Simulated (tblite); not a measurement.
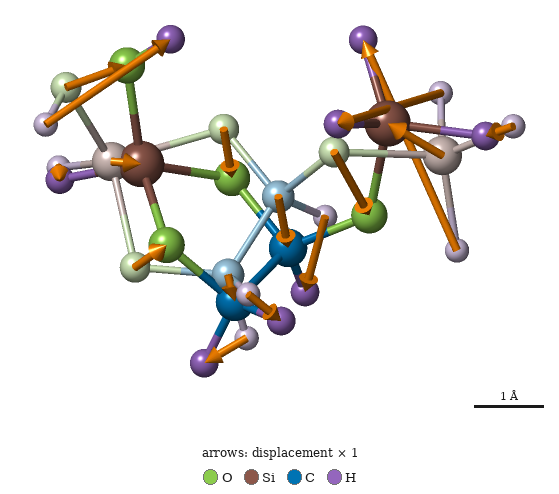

A relaxation of C$_{2}$H$_{8}$O$_{4}$Si$_{2}$. The starting structure is drawn faded, the final one solid; orange arrows show the displacements, at their true length. The two geometries are superimposed by the best rigid fit.

A ball-and-stick model, seen face on.

Method: tblite 0.8.0, GFN2-xTB geometry optimisation, gas phase. 

**Atoms of which element are displaced furthest, and by how much?**

Hydrogen: up to 3.38 Å, against 1.55 Å for oxygen.

**What did the optimiser do to the structure, and how much energy did it gain?**

After 222 geometry steps the energy has fallen by 1.673 eV. The largest move after the best rigid fit is that of an H atom, 3.38 Å. Largest moves by element: H 3.38 Å, O 1.55 Å, C 1.04 Å, Si 1.03 Å. Among the contacts that change: C–C 1.435 → 1.550 Å, O–Si 1.737 → 1.626 Å, O–Si 1.706 → 1.606 Å, O–Si 1.724 → 1.646 Å. Bond angles that change, for instance: C–O–Si 104.5° → 128.7°, Si–O–H 107.1° → 122.5°, O–Si–H 111.2° → 97.0°. Among other motions, torsion angles change about C–O by about 155°, O–Si by about 65°, O–Si by about 20°. The run took 2.9 s on 1 thread of Arm Neoverse N1, with other jobs on the host.
